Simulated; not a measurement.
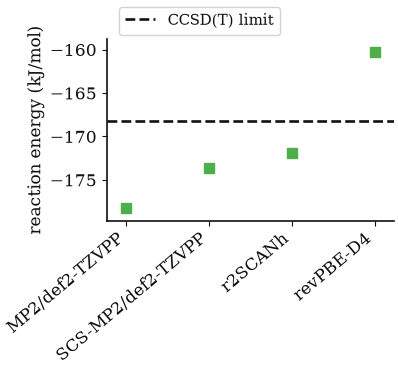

Electronic reaction energy of AlBNH₄F ([NH2][AlH][BH]F) + Si₂NH₇ ([SiH3]N[SiH3]) → BSi₂NH₇F (FBN([SiH3])[SiH3]) + AlNH₄ ([NH2][AlH2]) (SMILES in brackets) at several levels (functionals in def2-TZVPP unless a basis is named), isolated molecules at PBE0-D4 triple-zeta geometries, minima by their frequencies, no zero-point or thermal terms. The line is frozen-core CCSD(T) at the basis limit (MP2 extrapolated from triple and quadruple zeta, plus CCSD(T) less MP2 in a smaller set). No dispersion term is added to r2SCANh. The distance of MP2/def2-TZVPP and SCS-MP2/def2-TZVPP to the limit includes basis error.

Q: What do zero-point energy and temperature add?

A: Zero-point change −3.4 kJ/mol; at 298.15 K and 1 bar the CCSD(T) limit plus thermal terms gives an enthalpy of reaction of −173.8 and a free energy of −158.0 kJ/mol (harmonic PBE0-D4 modes, ideal gas).

Q: Give the values.

A:
```
             level  kJ/mol  less CCSD(T) limit
    MP2/def2-TZVPP  −178.2               −10.0
SCS-MP2/def2-TZVPP  −173.6                −5.3
           r2SCANh  −171.9                −3.7
         revPBE-D4  −160.3                 8.0
     CCSD(T) limit  −168.3                 0.0
```

Caveats: one conformer of each flexible molecule.
